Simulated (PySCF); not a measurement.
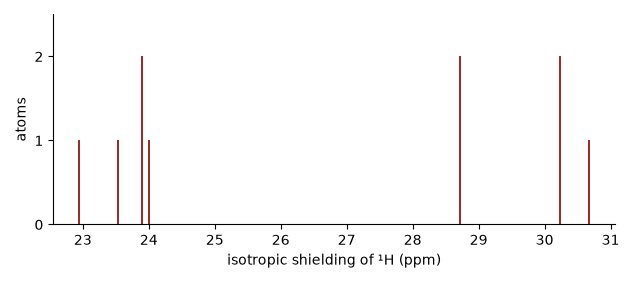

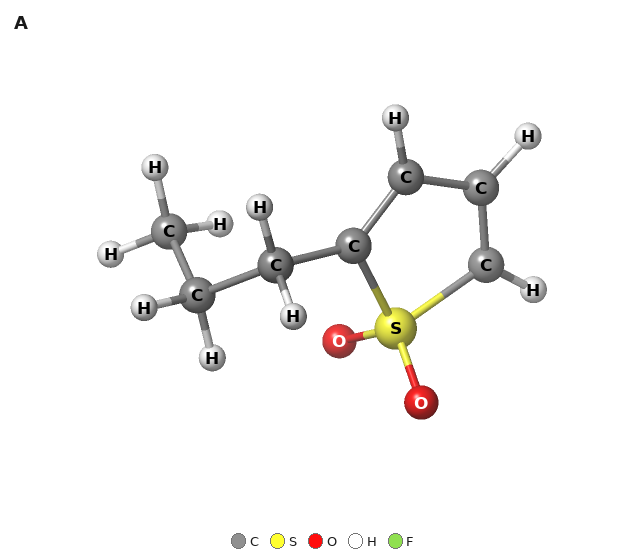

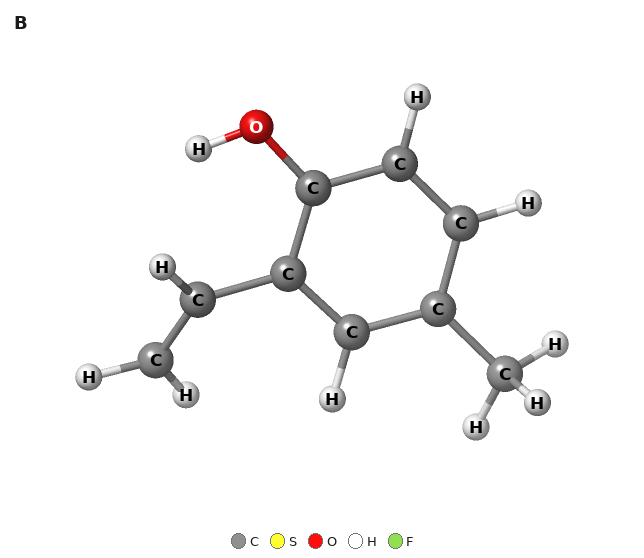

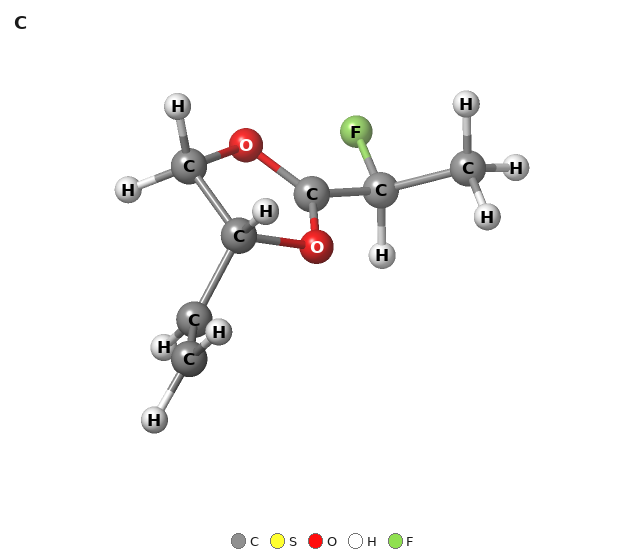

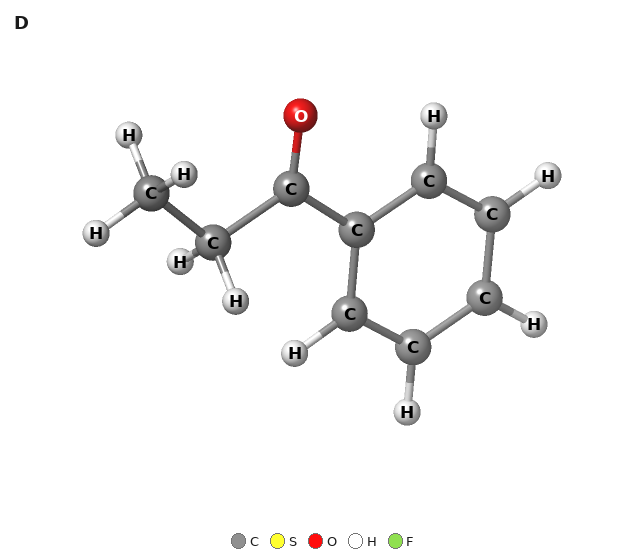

The sticks are computed shieldings of one of the molecules, for one fixed geometry (GFN2-xTB) with near-equal lines merged to their mean. Low shielding means a high chemical shift. Method: GIAO PBE0/pcSseg-1 NMR shielding, non-relativistic, gas phase (PySCF 2.14.0).

> Which molecule gives this pattern?

D, `CCC(=O)c1ccccc1`. Its 10 H atoms give lines at 22.94, 23.54, 23.89 (2 atoms), 24.00, 28.72 (2 atoms), 30.23 (2 atoms), 30.68 ppm.

Cost: 4 timed runs behind this (PBE0/pcSseg-1 NMR shielding; inputs of 20 atoms) took 42 to 57 s of wall time each, on one thread (processor not recorded).
